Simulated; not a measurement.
## Run report: Si2NH8F, molecular dynamics (part 1 of 3)

The run: molecular dynamics of Si2NH8F. Method and program: RHF/6-31G*.

It belongs to a series of runs on one base structure; here: dynamics from the highest image of the converged band. Figures and captions count atoms from 1; the log counts them from 0 in places.

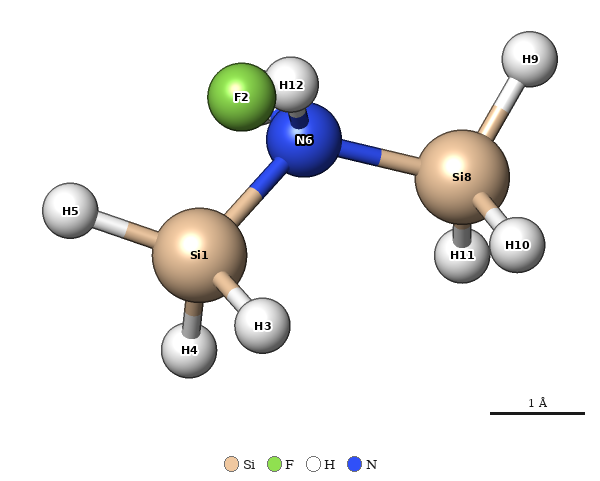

**Figure 1.** The input geometry (ball-and-stick view, seen at a tilt; atoms are numbered from 1 in the order of the input).

Summary

- outcome: finished
- mean temperature over the second half: 767 K
- trajectory: 200 steps, 100 fs
- ensemble: nve
- temperature in the input: 100.0 K
- time step: 0.5 fs
- potential energy (last step): −20038.1470 eV
- mean-field energy (last step): −20038.1470 eV
- largest force (length of the vector) (last step): 1.728 eV/Å
- hardware: 1 thread of Arm Neoverse V2, 24 GiB of memory available, shared host
- wall time: 5.7 min
- peak memory: 0.15 GiB

Notes

So short a trajectory is not equilibrated.

Input file
```yaml
crystal:
  periodic: [false, false, false]
  atoms:
    - { symbol: Si, position_ang: [-0.353029, 0.140792, -0.061874] }
    - { symbol: F, position_ang: [0.080587, -1.218446, 1.535768] }
    - { symbol: H, position_ang: [0.731999, 0.918805, 0.53345] }
    - { symbol: H, position_ang: [-0.966954, 1.109045, -1.024046] }
    - { symbol: H, position_ang: [-0.087762, -1.027644, -0.900528] }
    - { symbol: "N", position_ang: [-1.819986, -0.090375, 1.074776] }
    - { symbol: H, position_ang: [-2.558794, -0.583456, 0.599286] }
    - { symbol: Si, position_ang: [-2.446718, 1.241069, 2.086287] }
    - { symbol: H, position_ang: [-3.287155, 0.660246, 3.142925] }
    - { symbol: H, position_ang: [-1.287596, 1.936401, 2.652814] }
    - { symbol: H, position_ang: [-3.250447, 2.146249, 1.252074] }
    - { symbol: H, position_ang: [-1.092345, -0.832586, 1.601367] }
basis:
  gaussian: { orbitals: "6-31G*" }
hamiltonian:
  xc: hf
md:
  timestep: 0.5
  n_steps: 200
  ensemble: nve
  temperature: 100.0
  initial_velocities: maxwell_boltzmann
  seed: 4425
```

Launch command:
```bash
dft run input.yaml --threads 1 --pin off --max-ram 2048MiB --backend cpu --events-out ev --progress --plain --runs-dir out
```

What the program printed
```
Engine: dft, aarch64-unknown-linux-gnu
Functional definition: HF
  exchange = exact_x
  correlation = 0
918 factors; integrals over basis functions are off by at most 5.4e-4 eV
mean field evaluation 1: about -20034.4844 eV, gradient 3.5e1 eV
mean field evaluation 2: about -20034.5698 eV, gradient 3.5e1 eV
mean field evaluation 4: about -20037.2954 eV, gradient 2.8e0 eV
mean field evaluation 8: about -20037.3276 eV, gradient 2.1e-1 eV
mean field -20037.32769384 eV, -736.3582109603 hartree, gradient 2.1e-5 eV, S^2 0.000000; 0 other end points of the search recorded, 0 dependent functions left out
the calculation of the forces begins
reference -20037.32769384 eV, -736.3582109603 hartree; 26, 26 occupied and 58, 58 virtual orbitals, 918 factors
md step     0: t =     0.00 fs  T =   100.0 K  F+E_penalty+E_count = -20037.32769384 eV  E_kin = 0.129260 eV  conserved = -20037.19843385 eV  (32 SCF iters)
these checks for a lower state are left out or cut short: starts, cluster_reference, orbital_swaps, neighbouring_geometries, increment
918 factors; integrals over basis functions are off by at most 5.5e-4 eV
mean field evaluation 16: about -20037.3254 eV, gradient 1.3e-3 eV
mean field -20037.32540264 eV, -736.3581267600 hartree, gradient 1.3e-5 eV, S^2 0.000000; 0 other end points of the search recorded, 0 dependent functions left out
the calculation of the forces begins
reference -20037.32540264 eV, -736.3581267600 hartree; 26, 26 occupied and 58, 58 virtual orbitals, 918 factors
md step     1: t =     0.50 fs  T =    98.2 K  F+E_penalty+E_count = -20037.32540264 eV  E_kin = 0.126988 eV  conserved = -20037.19841436 eV  (25 SCF iters)
[... from here on the SCF iterations and repeated set-up lines of each step are left out, up to the last step ...]
md step     2: t =     1.00 fs  T =    93.3 K  F+E_penalty+E_count = -20037.31890265 eV  E_kin = 0.120548 eV  conserved = -20037.19835449 eV  (25 SCF iters)
md step     3: t =     1.50 fs  T =    85.8 K  F+E_penalty+E_count = -20037.30914784 eV  E_kin = 0.110884 eV  conserved = -20037.19826367 eV  (25 SCF iters)
md step     4: t =     2.00 fs  T =    76.9 K  F+E_penalty+E_count = -20037.29757924 eV  E_kin = 0.099422 eV  conserved = -20037.19815737 eV  (25 SCF iters)
md step     5: t =     2.50 fs  T =    67.9 K  F+E_penalty+E_count = -20037.28588179 eV  E_kin = 0.087828 eV  conserved = -20037.19805382 eV  (25 SCF iters)
md step     6: t =     3.00 fs  T =    60.1 K  F+E_penalty+E_count = -20037.27569208 eV  E_kin = 0.077720 eV  conserved = -20037.19797159 eV  (24 SCF iters)
md step     7: t =     3.50 fs  T =    54.5 K  F+E_penalty+E_count = -20037.26831054 eV  E_kin = 0.070386 eV  conserved = -20037.19792448 eV  (25 SCF iters)
md step     8: t =     4.00 fs  T =    51.5 K  F+E_penalty+E_count = -20037.26448358 eV  E_kin = 0.066564 eV  conserved = -20037.19791914 eV  (25 SCF iters)
md step     9: t =     4.50 fs  T =    51.3 K  F+E_penalty+E_count = -20037.26429943 eV  E_kin = 0.066346 eV  conserved = -20037.19795353 eV  (25 SCF iters)
md step    10: t =     5.00 fs  T =    53.5 K  F+E_penalty+E_count = -20037.26721776 eV  E_kin = 0.069200 eV  conserved = -20037.19801787 eV  (25 SCF iters)
md step    11: t =     5.50 fs  T =    57.3 K  F+E_penalty+E_count = -20037.27221876 eV  E_kin = 0.074121 eV  conserved = -20037.19809811 eV  (25 SCF iters)
md step    12: t =     6.00 fs  T =    61.8 K  F+E_penalty+E_count = -20037.27802752 eV  E_kin = 0.079849 eV  conserved = -20037.19817860 eV  (24 SCF iters)
md step    13: t =     6.50 fs  T =    65.8 K  F+E_penalty+E_count = -20037.28336248 eV  E_kin = 0.085117 eV  conserved = -20037.19824514 eV  (24 SCF iters)
md step    14: t =     7.00 fs  T =    68.8 K  F+E_penalty+E_count = -20037.28715788 eV  E_kin = 0.088870 eV  conserved = -20037.19828778 eV  (24 SCF iters)
md step    15: t =     7.50 fs  T =    70.0 K  F+E_penalty+E_count = -20037.28872396 eV  E_kin = 0.090423 eV  conserved = -20037.19830144 eV  (25 SCF iters)
md step    16: t =     8.00 fs  T =    69.3 K  F+E_penalty+E_count = -20037.28782978 eV  E_kin = 0.089544 eV  conserved = -20037.19828603 eV  (26 SCF iters)
md step    17: t =     8.50 fs  T =    66.9 K  F+E_penalty+E_count = -20037.28470805 eV  E_kin = 0.086462 eV  conserved = -20037.19824558 eV  (25 SCF iters)
md step    18: t =     9.00 fs  T =    63.3 K  F+E_penalty+E_count = -20037.27999257 eV  E_kin = 0.081805 eV  conserved = -20037.19818710 eV  (26 SCF iters)
md step    19: t =     9.50 fs  T =    59.2 K  F+E_penalty+E_count = -20037.27460539 eV  E_kin = 0.076486 eV  conserved = -20037.19811978 eV  (25 SCF iters)
md step    20: t =    10.00 fs  T =    55.4 K  F+E_penalty+E_count = -20037.26961118 eV  E_kin = 0.071558 eV  conserved = -20037.19805343 eV  (26 SCF iters)
md step    21: t =    10.50 fs  T =    52.7 K  F+E_penalty+E_count = -20037.26606075 eV  E_kin = 0.068063 eV  conserved = -20037.19799733 eV  (26 SCF iters)
md step    22: t =    11.00 fs  T =    51.7 K  F+E_penalty+E_count = -20037.26484387 eV  E_kin = 0.066885 eV  conserved = -20037.19795883 eV  (24 SCF iters)
md step    23: t =    11.50 fs  T =    53.1 K  F+E_penalty+E_count = -20037.26657281 eV  E_kin = 0.068631 eV  conserved = -20037.19794224 eV  (26 SCF iters)
md step    24: t =    12.00 fs  T =    56.9 K  F+E_penalty+E_count = -20037.27151401 eV  E_kin = 0.073566 eV  conserved = -20037.19794802 eV  (25 SCF iters)
md step    25: t =    12.50 fs  T =    63.1 K  F+E_penalty+E_count = -20037.27958073 eV  E_kin = 0.081608 eV  conserved = -20037.19797256 eV  (33 SCF iters)
md step    26: t =    13.00 fs  T =    71.5 K  F+E_penalty+E_count = -20037.29039001 eV  E_kin = 0.092381 eV  conserved = -20037.19800866 eV  (25 SCF iters)
md step    27: t =    13.50 fs  T =    81.5 K  F+E_penalty+E_count = -20037.30337696 eV  E_kin = 0.105330 eV  conserved = -20037.19804651 eV  (25 SCF iters)
md step    28: t =    14.00 fs  T =    92.7 K  F+E_penalty+E_count = -20037.31794860 eV  E_kin = 0.119873 eV  conserved = -20037.19807564 eV  (31 SCF iters)
md step    29: t =    14.50 fs  T =   104.9 K  F+E_penalty+E_count = -20037.33364833 eV  E_kin = 0.135561 eV  conserved = -20037.19808738 eV  (31 SCF iters)
md step    30: t =    15.00 fs  T =   117.8 K  F+E_penalty+E_count = -20037.35029446 eV  E_kin = 0.152217 eV  conserved = -20037.19807776 eV  (31 SCF iters)
md step    31: t =    15.50 fs  T =   131.5 K  F+E_penalty+E_count = -20037.36804899 eV  E_kin = 0.169998 eV  conserved = -20037.19805068 eV  (32 SCF iters)
md step    32: t =    16.00 fs  T =   146.5 K  F+E_penalty+E_count = -20037.38737013 eV  E_kin = 0.189350 eV  conserved = -20037.19801999 eV  (32 SCF iters)
md step    33: t =    16.50 fs  T =   163.1 K  F+E_penalty+E_count = -20037.40880976 eV  E_kin = 0.210797 eV  conserved = -20037.19801238 eV  (33 SCF iters)
md step    34: t =    17.00 fs  T =   181.5 K  F+E_penalty+E_count = -20037.43263292 eV  E_kin = 0.234569 eV  conserved = -20037.19806425 eV  (32 SCF iters)
md step    35: t =    17.50 fs  T =   201.2 K  F+E_penalty+E_count = -20037.45830491 eV  E_kin = 0.260094 eV  conserved = -20037.19821069 eV  (33 SCF iters)
md step    36: t =    18.00 fs  T =   220.9 K  F+E_penalty+E_count = -20037.48401919 eV  E_kin = 0.285559 eV  conserved = -20037.19846010 eV  (32 SCF iters)
md step    37: t =    18.50 fs  T =   238.2 K  F+E_penalty+E_count = -20037.50664199 eV  E_kin = 0.307887 eV  conserved = -20037.19875533 eV  (33 SCF iters)
md step    38: t =    19.00 fs  T =   250.4 K  F+E_penalty+E_count = -20037.52261128 eV  E_kin = 0.323661 eV  conserved = -20037.19895066 eV  (33 SCF iters)
md step    39: t =    19.50 fs  T =   256.2 K  F+E_penalty+E_count = -20037.53006836 eV  E_kin = 0.331212 eV  conserved = -20037.19885621 eV  (33 SCF iters)
md step    40: t =    20.00 fs  T =   257.6 K  F+E_penalty+E_count = -20037.53142036 eV  E_kin = 0.333010 eV  conserved = -20037.19840993 eV  (33 SCF iters)
md step    41: t =    20.50 fs  T =   260.0 K  F+E_penalty+E_count = -20037.53388716 eV  E_kin = 0.336029 eV  conserved = -20037.19785847 eV  (32 SCF iters)
md step    42: t =    21.00 fs  T =   269.2 K  F+E_penalty+E_count = -20037.54568445 eV  E_kin = 0.348018 eV  conserved = -20037.19766683 eV  (32 SCF iters)
md step    43: t =    21.50 fs  T =   287.3 K  F+E_penalty+E_count = -20037.56943079 eV  E_kin = 0.371353 eV  conserved = -20037.19807791 eV  (32 SCF iters)
md step    44: t =    22.00 fs  T =   309.5 K  F+E_penalty+E_count = -20037.59889197 eV  E_kin = 0.400075 eV  conserved = -20037.19881728 eV  (31 SCF iters)
md step    45: t =    22.50 fs  T =   327.7 K  F+E_penalty+E_count = -20037.62300086 eV  E_kin = 0.423642 eV  conserved = -20037.19935903 eV  (33 SCF iters)
md step    46: t =    23.00 fs  T =   335.8 K  F+E_penalty+E_count = -20037.63351306 eV  E_kin = 0.434117 eV  conserved = -20037.19939569 eV  (32 SCF iters)
md step    47: t =    23.50 fs  T =   333.2 K  F+E_penalty+E_count = -20037.62972266 eV  E_kin = 0.430743 eV  conserved = -20037.19898015 eV  (32 SCF iters)
md step    48: t =    24.00 fs  T =   324.6 K  F+E_penalty+E_count = -20037.61791997 eV  E_kin = 0.419560 eV  conserved = -20037.19835979 eV  (33 SCF iters)
md step    49: t =    24.50 fs  T =   317.1 K  F+E_penalty+E_count = -20037.60773242 eV  E_kin = 0.409943 eV  conserved = -20037.19778967 eV  (32 SCF iters)
md step    50: t =    25.00 fs  T =   317.7 K  F+E_penalty+E_count = -20037.60811657 eV  E_kin = 0.410661 eV  conserved = -20037.19745554 eV  (33 SCF iters)
md step    51: t =    25.50 fs  T =   330.2 K  F+E_penalty+E_count = -20037.62432647 eV  E_kin = 0.426855 eV  conserved = -20037.19747177 eV  (32 SCF iters)
md step    52: t =    26.00 fs  T =   354.5 K  F+E_penalty+E_count = -20037.65605976 eV  E_kin = 0.458177 eV  conserved = -20037.19788317 eV  (33 SCF iters)
md step    53: t =    26.50 fs  T =   385.4 K  F+E_penalty+E_count = -20037.69684710 eV  E_kin = 0.498216 eV  conserved = -20037.19863091 eV  (33 SCF iters)
md step    54: t =    27.00 fs  T =   414.5 K  F+E_penalty+E_count = -20037.73525443 eV  E_kin = 0.535780 eV  conserved = -20037.19947411 eV  (32 SCF iters)
md step    55: t =    27.50 fs  T =   432.5 K  F+E_penalty+E_count = -20037.75895652 eV  E_kin = 0.559006 eV  conserved = -20037.19995073 eV  (33 SCF iters)
md step    56: t =    28.00 fs  T =   435.0 K  F+E_penalty+E_count = -20037.76190434 eV  E_kin = 0.562335 eV  conserved = -20037.19956899 eV  (31 SCF iters)
md step    57: t =    28.50 fs  T =   427.7 K  F+E_penalty+E_count = -20037.75123387 eV  E_kin = 0.552889 eV  conserved = -20037.19834462 eV  (31 SCF iters)
md step    58: t =    29.00 fs  T =   424.6 K  F+E_penalty+E_count = -20037.74606710 eV  E_kin = 0.548873 eV  conserved = -20037.19719374 eV  (33 SCF iters)
md step    59: t =    29.50 fs  T =   438.2 K  F+E_penalty+E_count = -20037.76362066 eV  E_kin = 0.566393 eV  conserved = -20037.19722731 eV  (24 SCF iters)
md step    60: t =    30.00 fs  T =   468.0 K  F+E_penalty+E_count = -20037.80337939 eV  E_kin = 0.604959 eV  conserved = -20037.19842028 eV  (33 SCF iters)
md step    61: t =    30.50 fs  T =   501.2 K  F+E_penalty+E_count = -20037.84747571 eV  E_kin = 0.647839 eV  conserved = -20037.19963715 eV  (33 SCF iters)
md step    62: t =    31.00 fs  T =   523.7 K  F+E_penalty+E_count = -20037.87693460 eV  E_kin = 0.676960 eV  conserved = -20037.19997430 eV  (33 SCF iters)
md step    63: t =    31.50 fs  T =   530.7 K  F+E_penalty+E_count = -20037.88544361 eV  E_kin = 0.686007 eV  conserved = -20037.19943622 eV  (33 SCF iters)
md step    64: t =    32.00 fs  T =   527.4 K  F+E_penalty+E_count = -20037.88022581 eV  E_kin = 0.681693 eV  conserved = -20037.19853317 eV  (33 SCF iters)
md step    65: t =    32.50 fs  T =   523.8 K  F+E_penalty+E_count = -20037.87476305 eV  E_kin = 0.677011 eV  conserved = -20037.19775188 eV  (33 SCF iters)
md step    66: t =    33.00 fs  T =   529.0 K  F+E_penalty+E_count = -20037.88113849 eV  E_kin = 0.683765 eV  conserved = -20037.19737371 eV  (24 SCF iters)
md step    67: t =    33.50 fs  T =   547.6 K  F+E_penalty+E_count = -20037.90529625 eV  E_kin = 0.707793 eV  conserved = -20037.19750300 eV  (33 SCF iters)
md step    68: t =    34.00 fs  T =   578.0 K  F+E_penalty+E_count = -20037.94517852 eV  E_kin = 0.747062 eV  conserved = -20037.19811616 eV  (25 SCF iters)
md step    69: t =    34.50 fs  T =   612.8 K  F+E_penalty+E_count = -20037.99116744 eV  E_kin = 0.792125 eV  conserved = -20037.19904258 eV  (33 SCF iters)
md step    70: t =    35.00 fs  T =   641.5 K  F+E_penalty+E_count = -20038.02909344 eV  E_kin = 0.829197 eV  conserved = -20037.19989690 eV  (33 SCF iters)
md step    71: t =    35.50 fs  T =   654.8 K  F+E_penalty+E_count = -20038.04655448 eV  E_kin = 0.846446 eV  conserved = -20037.20010880 eV  (33 SCF iters)
md step    72: t =    36.00 fs  T =   651.6 K  F+E_penalty+E_count = -20038.04155533 eV  E_kin = 0.842274 eV  conserved = -20037.19928131 eV  (33 SCF iters)
md step    73: t =    36.50 fs  T =   642.0 K  F+E_penalty+E_count = -20038.02767418 eV  E_kin = 0.829848 eV  conserved = -20037.19782616 eV  (33 SCF iters)
md step    74: t =    37.00 fs  T =   642.1 K  F+E_penalty+E_count = -20038.02702621 eV  E_kin = 0.830029 eV  conserved = -20037.19699744 eV  (25 SCF iters)
md step    75: t =    37.50 fs  T =   660.9 K  F+E_penalty+E_count = -20038.05187383 eV  E_kin = 0.854249 eV  conserved = -20037.19762508 eV  (25 SCF iters)
md step    76: t =    38.00 fs  T =   691.5 K  F+E_penalty+E_count = -20038.09293876 eV  E_kin = 0.893884 eV  conserved = -20037.19905468 eV  (33 SCF iters)
md step    77: t =    38.50 fs  T =   718.4 K  F+E_penalty+E_count = -20038.12861378 eV  E_kin = 0.928611 eV  conserved = -20037.20000262 eV  (33 SCF iters)
md step    78: t =    39.00 fs  T =   730.1 K  F+E_penalty+E_count = -20038.14364328 eV  E_kin = 0.943716 eV  conserved = -20037.19992695 eV  (33 SCF iters)
md step    79: t =    39.50 fs  T =   726.3 K  F+E_penalty+E_count = -20038.13799027 eV  E_kin = 0.938838 eV  conserved = -20037.19915242 eV  (33 SCF iters)
md step    80: t =    40.00 fs  T =   715.3 K  F+E_penalty+E_count = -20038.12281935 eV  E_kin = 0.924572 eV  conserved = -20037.19824689 eV  (33 SCF iters)
md step    81: t =    40.50 fs  T =   707.4 K  F+E_penalty+E_count = -20038.11197516 eV  E_kin = 0.914360 eV  conserved = -20037.19761472 eV  (33 SCF iters)
md step    82: t =    41.00 fs  T =   710.2 K  F+E_penalty+E_count = -20038.11539263 eV  E_kin = 0.917951 eV  conserved = -20037.19744117 eV  (25 SCF iters)
md step    83: t =    41.50 fs  T =   725.7 K  F+E_penalty+E_count = -20038.13583318 eV  E_kin = 0.938072 eV  conserved = -20037.19776162 eV  (25 SCF iters)
md step    84: t =    42.00 fs  T =   750.2 K  F+E_penalty+E_count = -20038.16819970 eV  E_kin = 0.969706 eV  conserved = -20037.19849334 eV  (33 SCF iters)
md step    85: t =    42.50 fs  T =   774.9 K  F+E_penalty+E_count = -20038.20101046 eV  E_kin = 1.001617 eV  conserved = -20037.19939356 eV  (33 SCF iters)
md step    86: t =    43.00 fs  T =   789.5 K  F+E_penalty+E_count = -20038.22054769 eV  E_kin = 1.020539 eV  conserved = -20037.20000843 eV  (31 SCF iters)
md step    87: t =    43.50 fs  T =   787.8 K  F+E_penalty+E_count = -20038.21806523 eV  E_kin = 1.018261 eV  conserved = -20037.19980444 eV  (32 SCF iters)
md step    88: t =    44.00 fs  T =   772.8 K  F+E_penalty+E_count = -20038.19756026 eV  E_kin = 0.998907 eV  conserved = -20037.19865319 eV  (33 SCF iters)
md step    89: t =    44.50 fs  T =   757.8 K  F+E_penalty+E_count = -20038.17682682 eV  E_kin = 0.979496 eV  conserved = -20037.19733120 eV  (32 SCF iters)
md step    90: t =    45.00 fs  T =   756.9 K  F+E_penalty+E_count = -20038.17548367 eV  E_kin = 0.978429 eV  conserved = -20037.19705449 eV  (32 SCF iters)
md step    91: t =    45.50 fs  T =   773.3 K  F+E_penalty+E_count = -20038.19760124 eV  E_kin = 0.999512 eV  conserved = -20037.19808925 eV  (32 SCF iters)
md step    92: t =    46.00 fs  T =   795.7 K  F+E_penalty+E_count = -20038.22798215 eV  E_kin = 1.028571 eV  conserved = -20037.19941123 eV  (33 SCF iters)
md step    93: t =    46.50 fs  T =   809.7 K  F+E_penalty+E_count = -20038.24663122 eV  E_kin = 1.046665 eV  conserved = -20037.19996627 eV  (33 SCF iters)
md step    94: t =    47.00 fs  T =   808.3 K  F+E_penalty+E_count = -20038.24439041 eV  E_kin = 1.044796 eV  conserved = -20037.19959410 eV  (33 SCF iters)
md step    95: t =    47.50 fs  T =   794.9 K  F+E_penalty+E_count = -20038.22619141 eV  E_kin = 1.027438 eV  conserved = -20037.19875374 eV  (33 SCF iters)
md step    96: t =    48.00 fs  T =   778.8 K  F+E_penalty+E_count = -20038.20468303 eV  E_kin = 1.006734 eV  conserved = -20037.19794930 eV  (33 SCF iters)
md step    97: t =    48.50 fs  T =   769.7 K  F+E_penalty+E_count = -20038.19243494 eV  E_kin = 0.994952 eV  conserved = -20037.19748291 eV  (33 SCF iters)
md step    98: t =    49.00 fs  T =   773.2 K  F+E_penalty+E_count = -20038.19688342 eV  E_kin = 0.999411 eV  conserved = -20037.19747193 eV  (25 SCF iters)
md step    99: t =    49.50 fs  T =   789.3 K  F+E_penalty+E_count = -20038.21820090 eV  E_kin = 1.020283 eV  conserved = -20037.19791785 eV  (33 SCF iters)
md step   100: t =    50.00 fs  T =   812.7 K  F+E_penalty+E_count = -20038.24925435 eV  E_kin = 1.050542 eV  conserved = -20037.19871226 eV  (33 SCF iters)
md step   101: t =    50.50 fs  T =   834.0 K  F+E_penalty+E_count = -20038.27754896 eV  E_kin = 1.077969 eV  conserved = -20037.19957962 eV  (33 SCF iters)
md step   102: t =    51.00 fs  T =   843.1 K  F+E_penalty+E_count = -20038.28987787 eV  E_kin = 1.089836 eV  conserved = -20037.20004235 eV  (32 SCF iters)
```
